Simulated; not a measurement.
## C2H3F3Ge: molecular dynamics (part 3 of 3)

Continued. System: C2H3F3Ge, SMILES C=[CH][Ge]([F])([F])[F]. Method: UKS PBE-d4/6-31G*. The geometry comes from this level: PBE0-D4/def2-TZVP.

Geometry of the input (Å):
```
C  0.2654  -1.5144  0.4153
C  0.3688  -0.2239  0.7059
Ge -0.2781  1.0893  -0.5109
F  -0.9506  0.3549  -1.9061
F  0.9196  2.1746  -1.0765
F  -1.5026  2.0996  0.1312
H  0.6293  -2.2749  1.0993
H  -0.1824  -1.8647  -0.5088
H  0.8190  0.1132  1.6336
```

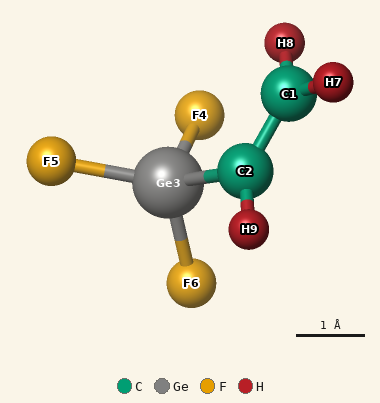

The geometry at step 41 of the log (ball-and-stick view, seen at a tilt; atoms are numbered from 1 in the order of the input).

Trajectory as extended XYZ, continued
```
9
Properties=species:S:1:pos:R:3:forces:R:3 step=30 time_fs=15.0 energy=-66767.20210 temperature=495.3
C     0.3261   -1.4858    0.3498    0.0706   0.7503   0.5428
C     0.2438   -0.2125    0.7837    0.6525  -0.2499   0.2189
Ge   -0.2348    1.0855   -0.4747   -1.0698   0.8933  -1.2988
F    -1.0391    0.4503   -1.8829    0.3785  -0.5010  -0.1279
F     0.9701    2.1342   -1.1825   -0.0624  -0.1197   0.4140
F    -1.5893    2.0233    0.0697    0.1562   0.4981   0.4389
H     0.6462   -2.2216    1.0793    0.0183  -0.6749  -0.0820
H     0.0960   -1.7513   -0.6853   -0.0249  -0.2181   0.0591
H     0.5175    0.1455    1.7911   -0.1190  -0.3782  -0.1649
9
Properties=species:S:1:pos:R:3:forces:R:3 step=31 time_fs=15.5 energy=-66767.19365 temperature=486.1
C     0.3283   -1.4831    0.3481    0.1518   0.2326   0.6036
C     0.2423   -0.2164    0.7875    0.6127   0.0913   0.3303
Ge   -0.2337    1.0858   -0.4740   -1.1073   0.8800  -1.2831
F    -1.0418    0.4525   -1.8828    0.4052  -0.4960  -0.1019
F     0.9722    2.1331   -1.1857   -0.0884  -0.1406   0.4356
F    -1.5927    2.0219    0.0686    0.2071   0.4772   0.4304
H     0.6503   -2.2278    1.0863   -0.1138  -0.4107  -0.3880
H     0.0967   -1.7441   -0.6945    0.0485  -0.1900   0.2637
H     0.5001    0.1468    1.8017   -0.1159  -0.4438  -0.2907
9
Properties=species:S:1:pos:R:3:forces:R:3 step=32 time_fs=16.0 energy=-66767.17796 temperature=469.1
C     0.3306   -1.4804    0.3466    0.2259  -0.2704   0.6474
C     0.2410   -0.2203    0.7913    0.5623   0.4212   0.4225
Ge   -0.2326    1.0860   -0.4734   -1.1441   0.8650  -1.2652
F    -1.0445    0.4546   -1.8828    0.4316  -0.4911  -0.0761
F     0.9743    2.1319   -1.1888   -0.1136  -0.1606   0.4565
F    -1.5961    2.0207    0.0676    0.2577   0.4562   0.4219
H     0.6542   -2.2349    1.0924   -0.2338  -0.1608  -0.6650
H     0.0975   -1.7374   -0.7031    0.1167  -0.1629   0.4484
H     0.4824    0.1471    1.8117   -0.1026  -0.4967  -0.3904
9
Properties=species:S:1:pos:R:3:forces:R:3 step=33 time_fs=16.5 energy=-66767.15750 temperature=446.9
C     0.3329   -1.4778    0.3451    0.2880  -0.7311   0.6714
C     0.2397   -0.2242    0.7952    0.5018   0.7288   0.4867
Ge   -0.2316    1.0864   -0.4729   -1.1803   0.8488  -1.2454
F    -1.0471    0.4566   -1.8828    0.4575  -0.4861  -0.0506
F     0.9764    2.1308   -1.1919   -0.1379  -0.1796   0.4766
F    -1.5994    2.0195    0.0666    0.3076   0.4354   0.4133
H     0.6575   -2.2425    1.0969   -0.3341   0.0571  -0.8949
H     0.0986   -1.7311   -0.7106    0.1765  -0.1393   0.6002
H     0.4645    0.1462    1.8207   -0.0791  -0.5339  -0.4573
9
Properties=species:S:1:pos:R:3:forces:R:3 step=34 time_fs=17.0 energy=-66767.13593 temperature=423.5
C     0.3353   -1.4753    0.3439    0.3354  -1.1295   0.6773
C     0.2386   -0.2279    0.7992    0.4330   1.0041   0.5159
Ge   -0.2306    1.0867   -0.4723   -1.2157   0.8317  -1.2237
F    -1.0496    0.4586   -1.8827    0.4829  -0.4813  -0.0254
F     0.9785    2.1296   -1.1949   -0.1614  -0.1977   0.4958
F    -1.6027    2.0183    0.0657    0.3566   0.4148   0.4047
H     0.6600   -2.2499    1.0993   -0.4106   0.2325  -1.0674
H     0.1002   -1.7251   -0.7167    0.2260  -0.1211   0.7100
H     0.4464    0.1440    1.8287   -0.0464  -0.5535  -0.4871
9
Properties=species:S:1:pos:R:3:forces:R:3 step=35 time_fs=17.5 energy=-66767.11692 temperature=402.9
C     0.3378   -1.4731    0.3427    0.3673  -1.4520   0.6696
C     0.2375   -0.2314    0.8033    0.3581   1.2384   0.5052
Ge   -0.2297    1.0871   -0.4719   -1.2502   0.8138  -1.2005
F    -1.0521    0.4605   -1.8827    0.5077  -0.4765  -0.0005
F     0.9805    2.1284   -1.1979   -0.1840  -0.2149   0.5142
F    -1.6059    2.0172    0.0648    0.4047   0.3947   0.3960
H     0.6615   -2.2567    1.0991   -0.4616   0.3598  -1.1782
H     0.1022   -1.7194   -0.7211    0.2638  -0.1090   0.7716
H     0.4282    0.1405    1.8355   -0.0060  -0.5544  -0.4775
9
Properties=species:S:1:pos:R:3:forces:R:3 step=36 time_fs=18.0 energy=-66767.10328 temperature=388.1
C     0.3403   -1.4711    0.3417    0.3835  -1.6891   0.6532
C     0.2365   -0.2346    0.8076    0.2800   1.4251   0.4520
Ge   -0.2288    1.0875   -0.4714   -1.2838   0.7956  -1.1756
F    -1.0546    0.4623   -1.8827    0.5321  -0.4718   0.0239
F     0.9825    2.1271   -1.2007   -0.2056  -0.2310   0.5316
F    -1.6091    2.0162    0.0640    0.4517   0.3751   0.3873
H     0.6619   -2.2627    1.0960   -0.4871   0.4361  -1.2260
H     0.1049   -1.7140   -0.7236    0.2891  -0.1034   0.7820
H     0.4100    0.1357    1.8411    0.0400  -0.5366  -0.4283
9
Properties=species:S:1:pos:R:3:forces:R:3 step=38 time_fs=19.0 energy=-66767.09569 temperature=379.9
C     0.3456   -1.4682    0.3401    0.3692  -1.8830   0.6085
C     0.2347   -0.2403    0.8162    0.1266   1.6397   0.2201
Ge   -0.2271    1.0884   -0.4707   -1.3478   0.7587  -1.1214
F    -1.0593    0.4659   -1.8827    0.5790  -0.4631   0.0710
F     0.9865    2.1245   -1.2063   -0.2463  -0.2603   0.5639
F    -1.6154    2.0142    0.0624    0.5418   0.3379   0.3699
H     0.6593   -2.2715    1.0812   -0.4635   0.4302  -1.1361
H     0.1124   -1.7039   -0.7232    0.3024  -0.1106   0.6464
H     0.3739    0.1222    1.8495    0.1386  -0.4495  -0.2224
9
Properties=species:S:1:pos:R:3:forces:R:3 step=39 time_fs=19.5 energy=-66767.09945 temperature=384.0
C     0.3484   -1.4673    0.3395    0.3384  -1.8340   0.5819
C     0.2339   -0.2426    0.8207    0.0576   1.6669   0.0509
Ge   -0.2263    1.0889   -0.4704   -1.3782   0.7404  -1.0921
F    -1.0615    0.4675   -1.8826    0.6014  -0.4590   0.0936
F     0.9884    2.1232   -1.2090   -0.2652  -0.2735   0.5788
F    -1.6184    2.0133    0.0617    0.5849   0.3203   0.3613
H     0.6562   -2.2743    1.0697   -0.4163   0.3459  -1.0013
H     0.1173   -1.6992   -0.7206    0.2915  -0.1213   0.5052
H     0.3563    0.1138    1.8528    0.1859  -0.3856  -0.0783
9
Properties=species:S:1:pos:R:3:forces:R:3 step=40 time_fs=20.0 energy=-66767.10461 temperature=389.7
C     0.3512   -1.4668    0.3390    0.2915  -1.6889   0.5497
C     0.2330   -0.2446    0.8251   -0.0022   1.6452  -0.1410
Ge   -0.2256    1.0894   -0.4701   -1.4073   0.7222  -1.0615
F    -1.0636    0.4691   -1.8826    0.6231  -0.4551   0.1154
F     0.9903    2.1218   -1.2116   -0.2833  -0.2859   0.5930
F    -1.6213    2.0124    0.0611    0.6266   0.3034   0.3527
H     0.6522   -2.2763    1.0557   -0.3477   0.2073  -0.8107
H     0.1228   -1.6948   -0.7167    0.2707  -0.1348   0.3227
H     0.3391    0.1045    1.8559    0.2286  -0.3135   0.0798
9
Properties=species:S:1:pos:R:3:forces:R:3 step=41 time_fs=20.5 energy=-66767.10784 temperature=393.3
C     0.3541   -1.4666    0.3386    0.2291  -1.4548   0.5078
C     0.2322   -0.2462    0.8295   -0.0506   1.5817  -0.3412
Ge   -0.2249    1.0899   -0.4698   -1.4352   0.7043  -1.0297
F    -1.0657    0.4707   -1.8825    0.6439  -0.4513   0.1364
F     0.9921    2.1204   -1.2141   -0.3004  -0.2973   0.6064
F    -1.6242    2.0116    0.0605    0.6669   0.2873   0.3442
H     0.6474   -2.2778    1.0398   -0.2604   0.0175  -0.5705
H     0.1290   -1.6908   -0.7121    0.2423  -0.1487   0.1089
H     0.3225    0.0944    1.8591    0.2644  -0.2386   0.2379
9
Properties=species:S:1:pos:R:3:forces:R:3 step=42 time_fs=21.0 energy=-66767.10642 temperature=391.8
C     0.3570   -1.4667    0.3383    0.1529  -1.1462   0.4522
C     0.2313   -0.2476    0.8339   -0.0863   1.4853  -0.5322
Ge   -0.2243    1.0904   -0.4696   -1.4617   0.6866  -0.9970
F    -1.0677    0.4722   -1.8824    0.6639  -0.4478   0.1563
F     0.9940    2.1190   -1.2166   -0.3167  -0.3079   0.6191
F    -1.6270    2.0108    0.0600    0.7058   0.2719   0.3358
H     0.6419   -2.2792    1.0225   -0.1594  -0.2150  -0.2919
H     0.1358   -1.6870   -0.7072    0.2096  -0.1603  -0.1220
H     0.3065    0.0838    1.8630    0.2918  -0.1667   0.3798
9
Properties=species:S:1:pos:R:3:forces:R:3 step=43 time_fs=21.5 energy=-66767.09908 temperature=384.0
C     0.3600   -1.4671    0.3381    0.0668  -0.7871   0.3810
C     0.2304   -0.2486    0.8381   -0.1088   1.3661  -0.6958
Ge   -0.2237    1.0910   -0.4694   -1.4867   0.6692  -0.9635
F    -1.0696    0.4736   -1.8823    0.6829  -0.4445   0.1751
F     0.9957    2.1175   -1.2189   -0.3320  -0.3176   0.6311
F    -1.6297    2.0100    0.0594    0.7433   0.2572   0.3277
H     0.6360   -2.2812    1.0045   -0.0522  -0.4740   0.0075
H     0.1430   -1.6837   -0.7026    0.1763  -0.1663  -0.3521
H     0.2912    0.0727    1.8677    0.3105  -0.1030   0.4890
9
Properties=species:S:1:pos:R:3:forces:R:3 step=44 time_fs=22.0 energy=-66767.08661 temperature=370.6
C     0.3630   -1.4676    0.3379   -0.0231  -0.4120   0.2966
C     0.2295   -0.2494    0.8422   -0.1192   1.2336  -0.8157
Ge   -0.2232    1.0916   -0.4693   -1.5103   0.6521  -0.9294
F    -1.0714    0.4750   -1.8822    0.7009  -0.4414   0.1927
F     0.9975    2.1160   -1.2212   -0.3463  -0.3264   0.6425
F    -1.6322    2.0093    0.0590    0.7792   0.2433   0.3198
H     0.6301   -2.2843    0.9865    0.0511  -0.7337   0.3031
H     0.1507   -1.6808   -0.6988    0.1469  -0.1637  -0.5605
H     0.2766    0.0614    1.8737    0.3209  -0.0518   0.5511
9
Properties=species:S:1:pos:R:3:forces:R:3 step=45 time_fs=22.5 energy=-66767.07180 temperature=354.8
C     0.3659   -1.4681    0.3378   -0.1083  -0.0641   0.2056
C     0.2286   -0.2499    0.8461   -0.1195   1.0958  -0.8802
Ge   -0.2227    1.0922   -0.4692   -1.5322   0.6352  -0.8952
F    -1.0732    0.4764   -1.8821    0.7177  -0.4385   0.2089
F     0.9992    2.1144   -1.2235   -0.3596  -0.3342   0.6531
F    -1.6347    2.0086    0.0585    0.8136   0.2302   0.3123
H     0.6242   -2.2892    0.9693    0.1387  -0.9596   0.5652
H     0.1588   -1.6783   -0.6964    0.1253  -0.1498  -0.7263
H     0.2628    0.0500    1.8809    0.3242  -0.0150   0.5567
9
Properties=species:S:1:pos:R:3:forces:R:3 step=46 time_fs=23.0 energy=-66767.05846 temperature=340.5
C     0.3689   -1.4687    0.3378   -0.1801   0.2112   0.1177
C     0.2276   -0.2502    0.8499   -0.1121   0.9579  -0.8850
Ge   -0.2222    1.0929   -0.4691   -1.5524   0.6186  -0.8608
F    -1.0748    0.4776   -1.8819    0.7333  -0.4358   0.2236
F     1.0008    2.1128   -1.2256   -0.3718  -0.3409   0.6629
F    -1.6371    2.0079    0.0581    0.8462   0.2179   0.3051
H     0.6187   -2.2963    0.9533    0.1995  -1.1133   0.7645
H     0.1671   -1.6761   -0.6957    0.1149  -0.1231  -0.8310
H     0.2498    0.0385    1.8895    0.3225   0.0075   0.5028
9
Properties=species:S:1:pos:R:3:forces:R:3 step=47 time_fs=23.5 energy=-66767.04986 temperature=331.3
C     0.3718   -1.4693    0.3378   -0.2315   0.3757   0.0422
C     0.2267   -0.2503    0.8535   -0.0999   0.8224  -0.8334
Ge   -0.2219    1.0935   -0.4690   -1.5708   0.6021  -0.8263
F    -1.0764    0.4789   -1.8817    0.7476  -0.4335   0.2368
F     1.0024    2.1111   -1.2276   -0.3828  -0.3465   0.6719
F    -1.6394    2.0072    0.0578    0.8769   0.2065   0.2984
H     0.6136   -2.3061    0.9393    0.2255  -1.1617   0.8789
H     0.1758   -1.6742   -0.6970    0.1170  -0.0835  -0.8625
H     0.2375    0.0271    1.8993    0.3178   0.0184   0.3942
9
Properties=species:S:1:pos:R:3:forces:R:3 step=48 time_fs=24.0 energy=-66767.04715 temperature=328.4
C     0.3747   -1.4698    0.3378   -0.2594   0.4087  -0.0162
C     0.2257   -0.2503    0.8569   -0.0852   0.6892  -0.7363
Ge   -0.2215    1.0942   -0.4690   -1.5872   0.5856  -0.7919
F    -1.0778    0.4800   -1.8815    0.7606  -0.4314   0.2483
F     1.0040    2.1094   -1.2296   -0.3926  -0.3510   0.6799
F    -1.6416    2.0066    0.0575    0.9057   0.1962   0.2920
H     0.6091   -2.3187    0.9273    0.2150  -1.0862   0.8998
H     0.1847   -1.6725   -0.7004    0.1312  -0.0327  -0.8175
H     0.2260    0.0157    1.9100    0.3118   0.0217   0.2418
9
Properties=species:S:1:pos:R:3:forces:R:3 step=49 time_fs=24.5 energy=-66767.04865 temperature=330.0
C     0.3775   -1.4702    0.3378   -0.2656   0.3138  -0.0592
C     0.2247   -0.2501    0.8602   -0.0695   0.5562  -0.6094
Ge   -0.2213    1.0949   -0.4690   -1.6016   0.5688  -0.7573
F    -1.0792    0.4811   -1.8812    0.7722  -0.4297   0.2581
F     1.0055    2.1077   -1.2315   -0.4012  -0.3542   0.6870
F    -1.6437    2.0060    0.0572    0.9323   0.1869   0.2862
H     0.6051   -2.3340    0.9174    0.1728  -0.8895   0.8349
H     0.1939   -1.6709   -0.7057    0.1550   0.0259  -0.7017
H     0.2152    0.0043    1.9213    0.3056   0.0218   0.0615
9
Properties=species:S:1:pos:R:3:forces:R:3 step=50 time_fs=25.0 energy=-66767.05055 temperature=332.1
C     0.3803   -1.4705    0.3378   -0.2559   0.1172  -0.0928
C     0.2236   -0.2498    0.8633   -0.0538   0.4206  -0.4708
Ge   -0.2210    1.0956   -0.4690   -1.6138   0.5513  -0.7224
F    -1.0805    0.4822   -1.8809    0.7824  -0.4284   0.2662
F     1.0070    2.1059   -1.2333   -0.4084  -0.3562   0.6930
F    -1.6456    2.0055    0.0570    0.9566   0.1789   0.2808
H     0.6015   -2.3513    0.9096    0.1085  -0.5946   0.7046
H     0.2035   -1.6692   -0.7127    0.1847   0.0880  -0.5290
H     0.2052   -0.0070    1.9328    0.2998   0.0231  -0.1296
```

Key numbers

| quantity | value |
| --- | --- |
| outcome | finished |
| mean temperature over the second half | 409 K |
| trajectory | 50 steps, 25 fs |
| ensemble | nvt_nose_hoover |
| temperature in the input | 700 K |
| time step | 0.5 fs |
| potential energy (last step) | −66767.0506 eV |
| mean-field energy (last step) | −66766.8634 eV |
| dispersion energy (last step) | −0.1872 eV |
| SCF solution under orbital rotations (last step) | stable |
| largest force (length of the vector) (last step) | 1.852 eV/Å |
| dipole moment (last step) | 4.43 D |
| wall time | 1.8 min (CPU time 6.9 min) |
| peak memory | 0.21 GiB |

So short a trajectory is not equilibrated. The mean temperature stays far from the 700 K of the thermostat over the second half: the run isn't equilibrated.
